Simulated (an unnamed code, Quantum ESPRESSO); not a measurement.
# 1T-CoClI, 1 layer: simulated STM images, part 2 of 5

Wanted: constant-height and constant-current maps of 1T-CoClI, 1 layer.

Quantum ESPRESSO 7.5; plane-wave DFT, PBE, GBRV ultrasoft pseudopotentials; geometry and cross-check by the unnamed code with PAW datasets.

So far. Step 2 (Relaxation with the unnamed code): The relaxation lowers the energy by 127 meV an atom.

### Step 3. Self-consistent run

The faces differ, yet the run goes without a dipole correction: the window maps sit close to the surface, but its vacuum levels are no clean work functions.

Level of this step: plane-wave DFT, PBE, GBRV ultrasoft pseudopotentials (Quantum ESPRESSO 7.5).

scf.in

```
&control
  prefix = 'scf'
  outdir = './out'
  pseudo_dir = './pseudo'
  calculation = 'scf'
  tprnfor = .true.
/
&system
  ibrav = 0
  nat = 3
  ntyp = 3
  ecutwfc = 40
  ecutrho = 200
  occupations = 'smearing'
  smearing = 'gaussian'
  degauss = 0.01
  nspin = 2
  starting_magnetization(2) = 0.5
/
&electrons
  conv_thr = 1e-07
  mixing_beta = 0.4
  electron_maxstep = 120
  mixing_mode = 'local-TF'
/
ATOMIC_SPECIES
  I   126.9045  i_pbe_v1.uspp.F.UPF
  Co  58.9332  co_pbe_v1.2.uspp.F.UPF
  Cl  35.4500  cl_pbe_v1.4.uspp.F.UPF
CELL_PARAMETERS angstrom
  3.58520100001537 0.00000000000000 0.00000000000000
  -1.79260050000769 3.10487514368669 0.00000000000000
  0.00000000000000 0.00000000000000 18.47932264390000
ATOMIC_POSITIONS crystal
  I   0.666666666667 0.333333333333 0.419931561794
  Co  0.000000000000 0.000000000000 0.515763202579
  Cl  0.333333333333 0.666666666667 0.582987421027
K_POINTS automatic
  12 12 1 0 0 0
```

On the command line:

```sh
$ OMP_NUM_THREADS=1 mpirun -n 4 pw.x -nk 4 -in scf.in > scf.out
```

The log of the run:

```text
Program PWSCF v.7.5 starts
[citation notice left out]

     Parallel version (MPI & OpenMP), running on       4 processor cores
     Number of MPI processes:                 4
     Threads/MPI process:                     1

     MPI processes distributed on     1 nodes
[...]
Current dimensions of program PWSCF are:
     Max number of different atomic species (ntypx) = 10
     Max number of k-points (npk) =  40000
     Max angular momentum in pseudopotentials (lmaxx) =  4
     Message from routine setup:
     using ibrav=0 with symmetry is DISCOURAGED, use correct ibrav instead

     K-points division:     npool     =       4
     Subspace diagonalization in iterative solution of the eigenvalue problem:
     a serial algorithm will be used

     G-vector sticks info
     --------------------
     sticks:   dense  smooth     PW     G-vecs:    dense   smooth      PW
     Sum         637     511    151                66397    47547    7907

     Using Slab Decomposition

     bravais-lattice index     =            0
     lattice parameter (alat)  =       6.7750  a.u.
     unit-cell volume          =    1388.1625 (a.u.)^3
     number of atoms/cell      =            3
     number of atomic types    =            3
     number of electrons       =        31.00
     number of Kohn-Sham states=           20
     kinetic-energy cutoff     =      40.0000  Ry
     charge density cutoff     =     200.0000  Ry
     scf convergence threshold =      1.0E-07
     mixing beta               =       0.4000
     number of iterations used =            8  local-TF  mixing
     Exchange-correlation=  SLA  PW   PBX  PBC
                           (   1   4   3   4   0   0   0)

     celldm(1)=   6.775048  celldm(2)=   0.000000  celldm(3)=   0.000000
     celldm(4)=   0.000000  celldm(5)=   0.000000  celldm(6)=   0.000000

     crystal axes: (cart. coord. in units of alat)
               a(1) = (   1.000000   0.000000   0.000000 )
               a(2) = (  -0.500000   0.866025   0.000000 )
               a(3) = (   0.000000   0.000000   5.154334 )

     reciprocal axes: (cart. coord. in units 2 pi/alat)
               b(1) = (  1.000000  0.577350 -0.000000 )
               b(2) = (  0.000000  1.154701  0.000000 )
               b(3) = (  0.000000 -0.000000  0.194011 )

     PseudoPot. # 1 for I  read from file:
     ./pseudo/i_pbe_v1.uspp.F.UPF
     Pseudo is Ultrasoft + core correction, Zval =  7.0
     Generated by new atomic code, or converted to UPF format
     Using radial grid of  893 points,  6 beta functions with:
                l(1) =   0
                l(2) =   0
                l(3) =   1
                l(4) =   1
                l(5) =   2
                l(6) =   2
     Q(r) pseudized with  8 coefficients,  rinner =    1.500   1.500   1.500
                                                       1.500   1.500

     PseudoPot. # 2 for Co read from file:
     ./pseudo/co_pbe_v1.2.uspp.F.UPF
     Pseudo is Ultrasoft + core correction, Zval = 17.0
     Generated by new atomic code, or converted to UPF format
     Using radial grid of  863 points,  6 beta functions with:
                l(1) =   0
                l(2) =   0
                l(3) =   1
                l(4) =   1
                l(5) =   2
                l(6) =   2
     Q(r) pseudized with  8 coefficients,  rinner =    1.200   1.200   1.200
                                                       1.200   1.200

     PseudoPot. # 3 for Cl read from file:
     ./pseudo/cl_pbe_v1.4.uspp.F.UPF
     Pseudo is Ultrasoft + core correction, Zval =  7.0
     Generated by new atomic code, or converted to UPF format
     Using radial grid of  909 points,  6 beta functions with:
                l(1) =   0
                l(2) =   0
                l(3) =   1
                l(4) =   1
                l(5) =   2
                l(6) =   2
     Q(r) pseudized with  8 coefficients,  rinner =    1.300   1.300   1.300
                                                       1.300   1.300

     atomic species   valence    mass     pseudopotential
     I                 7.00   126.90450     I ( 1.00)
     Co               17.00    58.93320     Co( 1.00)
     Cl                7.00    35.45000     Cl( 1.00)

     Starting magnetic structure
     atomic species   magnetization
     I               0.000
     Co              0.500
     Cl              0.000

      6 Sym. Ops. (no inversion) found

   Cartesian axes

     site n.     atom                  positions (alat units)
         1        I      tau(   1) = (   0.5000000   0.2886751   2.1644674  )
         2        Co     tau(   2) = (   0.0000000   0.0000000   2.6584157  )
         3        Cl     tau(   3) = (  -0.0000000   0.5773503   3.0049118  )

     number of k points=    19  Gaussian smearing, width (Ry)=  0.0100
                       cart. coord. in units 2pi/alat
        k(    1) = (   0.0000000   0.0000000   0.0000000), wk =   0.0069444
        k(    2) = (   0.0000000   0.0962250   0.0000000), wk =   0.0416667
        k(    3) = (   0.0000000   0.1924501   0.0000000), wk =   0.0416667
        k(    4) = (   0.0000000   0.2886751   0.0000000), wk =   0.0416667
        k(    5) = (   0.0000000   0.3849002   0.0000000), wk =   0.0416667
        k(    6) = (   0.0000000   0.4811252   0.0000000), wk =   0.0416667
        k(    7) = (   0.0000000  -0.5773503   0.0000000), wk =   0.0208333
        k(    8) = (   0.0833333   0.1443376   0.0000000), wk =   0.0416667
        k(    9) = (   0.0833333   0.2405626   0.0000000), wk =   0.0833333
        k(   10) = (   0.0833333   0.3367877   0.0000000), wk =   0.0833333
[...]
k(   19) = (   0.3333333   0.5773503   0.0000000), wk =   0.0138889

     Dense  grid:    66397 G-vectors     FFT dimensions: (  32,  32, 160)

     Smooth grid:    47547 G-vectors     FFT dimensions: (  27,  27, 144)

     Check: negative core charge=   -0.000007
     Generating pointlists ...
     new r_m :   0.3134 (alat units)  2.1235 (a.u.) for type    1
     new r_m :   0.2778 (alat units)  1.8818 (a.u.) for type    2
     new r_m :   0.2778 (alat units)  1.8818 (a.u.) for type    3

     Initial potential from superposition of free atoms

     starting charge      29.9999, renormalised to      31.0000

     negative rho (up, down):  7.966E-03 8.052E-03
     Starting wfcs are   21 randomized atomic wfcs

[...]
estimated scf accuracy    <       0.08730996 Ry

     total magnetization       =     2.39 Bohr mag/cell
     absolute magnetization    =     2.49 Bohr mag/cell

     iteration #  6     ecut=    40.00 Ry     beta= 0.40
[...]
negative rho (up, down):  7.807E-03 7.470E-03

[...]
total energy              =    -397.47141161 Ry
     estimated scf accuracy    <       0.04652355 Ry

     total magnetization       =     2.44 Bohr mag/cell
     absolute magnetization    =     2.53 Bohr mag/cell

     iteration #  7     ecut=    40.00 Ry     beta= 0.40
[...]
negative rho (up, down):  7.848E-03 7.444E-03

[...]
total energy              =    -397.47100713 Ry
     estimated scf accuracy    <       0.00963042 Ry

     total magnetization       =     2.57 Bohr mag/cell
     absolute magnetization    =     2.64 Bohr mag/cell

     iteration #  8     ecut=    40.00 Ry     beta= 0.40
[...]
negative rho (up, down):  7.645E-03 7.292E-03

[...]
total energy              =    -397.47146732 Ry
     estimated scf accuracy    <       0.00149906 Ry

     total magnetization       =     2.71 Bohr mag/cell
     absolute magnetization    =     2.77 Bohr mag/cell

     iteration #  9     ecut=    40.00 Ry     beta= 0.40
[...]
negative rho (up, down):  7.554E-03 7.199E-03

[...]
total energy              =    -397.47162196 Ry
     estimated scf accuracy    <       0.00143699 Ry

     total magnetization       =     2.64 Bohr mag/cell
     absolute magnetization    =     2.70 Bohr mag/cell

     iteration # 10     ecut=    40.00 Ry     beta= 0.40
[...]
negative rho (up, down):  7.481E-03 7.108E-03

[...]
total energy              =    -397.47183598 Ry
     estimated scf accuracy    <       0.00067591 Ry

     total magnetization       =     2.69 Bohr mag/cell
     absolute magnetization    =     2.75 Bohr mag/cell

     iteration # 11     ecut=    40.00 Ry     beta= 0.40
[...]
negative rho (up, down):  7.498E-03 7.125E-03

[...]
total energy              =    -397.47188861 Ry
     estimated scf accuracy    <       0.00008089 Ry

     total magnetization       =     2.67 Bohr mag/cell
     absolute magnetization    =     2.73 Bohr mag/cell

     iteration # 12     ecut=    40.00 Ry     beta= 0.40
[...]
negative rho (up, down):  7.537E-03 7.174E-03

[...]
total energy              =    -397.47190809 Ry
     estimated scf accuracy    <       0.00004847 Ry

     total magnetization       =     2.68 Bohr mag/cell
     absolute magnetization    =     2.74 Bohr mag/cell

     iteration # 13     ecut=    40.00 Ry     beta= 0.40
[...]
negative rho (up, down):  7.671E-03 7.312E-03

[...]
total energy              =    -397.47190327 Ry
     estimated scf accuracy    <       0.00002075 Ry

     total magnetization       =     2.68 Bohr mag/cell
     absolute magnetization    =     2.74 Bohr mag/cell

     iteration # 14     ecut=    40.00 Ry     beta= 0.40
[...]
negative rho (up, down):  7.631E-03 7.280E-03

[...]
total energy              =    -397.47190424 Ry
     estimated scf accuracy    <       0.00003358 Ry

     total magnetization       =     2.67 Bohr mag/cell
     absolute magnetization    =     2.73 Bohr mag/cell

     iteration # 15     ecut=    40.00 Ry     beta= 0.40
[...]
negative rho (up, down):  7.578E-03 7.244E-03

[...]
total energy              =    -397.47190785 Ry
     estimated scf accuracy    <       0.00000793 Ry

     total magnetization       =     2.68 Bohr mag/cell
     absolute magnetization    =     2.74 Bohr mag/cell

     iteration # 16     ecut=    40.00 Ry     beta= 0.40
[...]
negative rho (up, down):  7.578E-03 7.257E-03

[...]
total energy              =    -397.47190953 Ry
     estimated scf accuracy    <       0.00001644 Ry

     total magnetization       =     2.67 Bohr mag/cell
     absolute magnetization    =     2.73 Bohr mag/cell

     iteration # 17     ecut=    40.00 Ry     beta= 0.40
[...]
negative rho (up, down):  7.557E-03 7.244E-03

     Magnetic moment per site  (integrated on atomic sphere of radius R)
     atom   1 (R=0.313)  charge=  4.1124  magn=  0.1220
     atom   2 (R=0.278)  charge= 15.2072  magn=  2.2530
     atom   3 (R=0.278)  charge=  5.2746  magn=  0.1483

[...]
End of self-consistent calculation

 ------ SPIN UP ------------

          k = 0.0000 0.0000 0.0000 (  5891 PWs)   bands (ev):

   -97.4509 -60.8655 -60.6486 -60.6486 -17.1135 -14.9633  -6.6717  -5.4066
    -5.4066  -4.1235  -3.4921  -3.4921  -3.0765  -2.5040  -2.5040  -0.6055
    -0.6055   2.3705   3.4357   3.7544

          k = 0.0000 0.0962 0.0000 (  5905 PWs)   bands (ev):

   -97.4509 -60.8655 -60.6488 -60.6486 -17.0803 -14.9010  -6.6109  -5.5159
    -5.4029  -4.0293  -3.6003  -3.5364  -3.1842  -2.5488  -2.5066  -1.0489
    -0.6994   2.5793   3.5873   3.8541

          k = 0.0000 0.1925 0.0000 (  5896 PWs)   bands (ev):

   -97.4509 -60.8654 -60.6493 -60.6488 -16.9885 -14.7206  -6.4520  -5.7482
    -5.3960  -4.1319  -3.8722  -3.6347  -3.2815  -2.6124  -2.5463  -1.8551
    -0.9130   3.0606   3.9485   4.1431

          k = 0.0000 0.2887 0.0000 (  5938 PWs)   bands (ev):

   -97.4509 -60.8653 -60.6500 -60.6489 -16.8600 -14.4452  -6.3452  -5.9158
    -5.3954  -4.9266  -3.9041  -3.7220  -3.3301  -2.8374  -2.6706  -2.1566
    -1.1194   3.5762   3.8401   4.5669

          k = 0.0000 0.3849 0.0000 (  5946 PWs)   bands (ev):

   -97.4508 -60.8652 -60.6507 -60.6491 -16.7275 -14.1254  -6.5877  -6.0225
    -5.4065  -5.3867  -4.1843  -3.7536  -3.4418  -2.9666  -2.8689  -1.9947
    -1.2503   3.0017   4.1865   4.7330

          k = 0.0000 0.4811 0.0000 (  5952 PWs)   bands (ev):

   -97.4508 -60.8652 -60.6513 -60.6493 -16.6279 -13.8516  -7.0163  -6.2876
    -5.4227  -5.2769  -4.4242  -3.7277  -3.4982  -3.0660  -3.0401  -1.7770
    -1.3127   2.4237   4.1466   5.0042

[...]
the Fermi energy is    -1.0407 ev

!    total energy              =    -397.47191116 Ry
     estimated scf accuracy    <       0.00000007 Ry
     smearing contrib. (-TS)   =      -0.00467053 Ry
     internal energy E=F+TS    =    -397.46724063 Ry

     The total energy is F=E-TS. E is the sum of the following terms:
     one-electron contribution =   -1345.09614305 Ry
     hartree contribution      =     675.05667072 Ry
     xc contribution           =     -90.59190222 Ry
     ewald contribution        =     363.16413393 Ry

     total magnetization       =     2.68 Bohr mag/cell
     absolute magnetization    =     2.73 Bohr mag/cell

     convergence has been achieved in  17 iterations

     negative rho (up, down):  7.557E-03 7.244E-03

     Forces acting on atoms (cartesian axes, Ry/au):

     atom    1 type  1   force =     0.00000000    0.00000000    0.00106804
     atom    2 type  2   force =     0.00000000    0.00000000   -0.00267212
     atom    3 type  3   force =     0.00000000    0.00000000    0.00160408

     Total force =     0.003295     Total SCF correction =     0.001240
     SCF correction compared to forces is large: reduce conv_thr to get better values

[...]
=------------------------------------------------------------------------------=
   JOB DONE.
=------------------------------------------------------------------------------=
```

Hardware: 4 MPI ranks of Arm Neoverse V1, shared host.

Read from the output:

- free energy: -5407.8808 eV
- energy at zero smearing: -5407.8491 eV
- Fermi energy: -1.041 eV
- magnetization: 2.68 μB
- absolute magnetization: 2.73 μB
- site moments: 0.122, 2.253, 0.1483 μB

### Step 4. Electrostatic potential

The electrostatic potential (plot_num = 11) is written and averaged over planes.

pot.in

```
&inputpp
  prefix = 'scf'
  outdir = './out'
  filplot = 'pot.dat'
  plot_num = 11
/
```

On the command line:

```sh
$ OMP_NUM_THREADS=1 mpirun -n 4 pp.x -in pot.in > pot.out
```

The log of the run:

```text
[banner, memory and clock lines left out]
Program POST-PROC v.7.5 starts

          URL

     ./out/scf.save/

     IMPORTANT: XC functional enforced from input :
     Exchange-correlation= PBE
                           (   1   4   3   4   0   0   0)
     Any further DFT definition will be discarded
     Please, verify this is what you really want

     Check: negative core charge=   -0.000007

     negative rho (up, down):  7.557E-03 7.244E-03

     Calling punch_plot, plot_num =  11
     Writing data to file  pot.dat
     Message from routine chdens:
     namelist plot not found or invalid, exiting
```

Read from the output:

```
slope of the potential above                                          : -0.06627 eV/Å
upper vacuum line continued to the top atoms, over the Fermi level    : 5.748 eV
slope of the potential below                                          : -0.06639 eV/Å
lower vacuum line continued to the bottom atoms, over the Fermi level : 4.722 eV
```

Electrostatic potential energy of an electron; zero at the Fermi level. The potential energy, planar mean by z:

```
z (Å)  potential energy, planar mean (eV)
    0                                5.24
    1                                5.17
    2                                5.10
    3                                5.04
    4                                4.97
    5                                4.89
    6                                4.46
    7                               -3.22
    8                               -15.6
    9                               -3.99
   10                               -6.20
   11                               -8.65
   12                                5.00
   13                                5.58
   14                                5.53
   15                                5.47
   16                                5.40
   17                                5.34
   18                                5.27
```

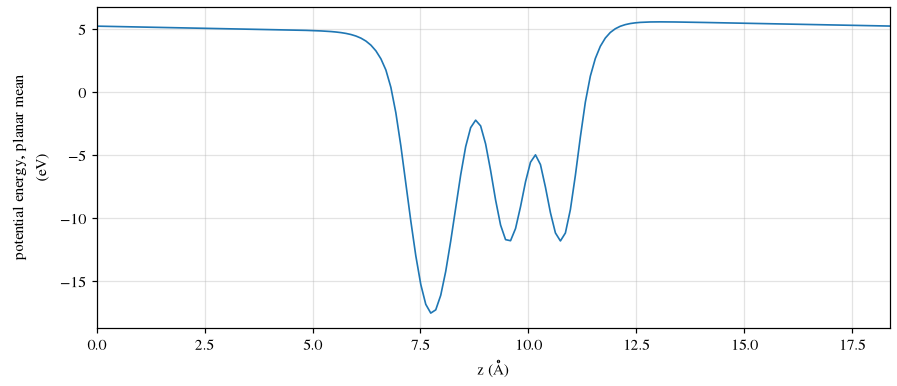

Potential energy, planar mean against z.

The vacuum slopes by 66 meV/Å, alike on both sides: the field of the images of an uncorrected polar slab, so these levels are no clean work functions.

(Continued in part 3 of 5.)

[Logs are printed without paths, hosts, clocks, repeated set-up lines and the standing remarks that a program may print on its own settings, such as how far it seeks lower states.]

[Hosts, paths, dates, database ids (printed as entryN), source tags and the programs' standing remarks are cut or masked in the printed files.]

[Maps of the electrostatic potential energy from the unnamed code leave out the sawtooth potential of an applied field or a dipole correction, so their vacuum need not be flat; planar profiles and work functions include it.]
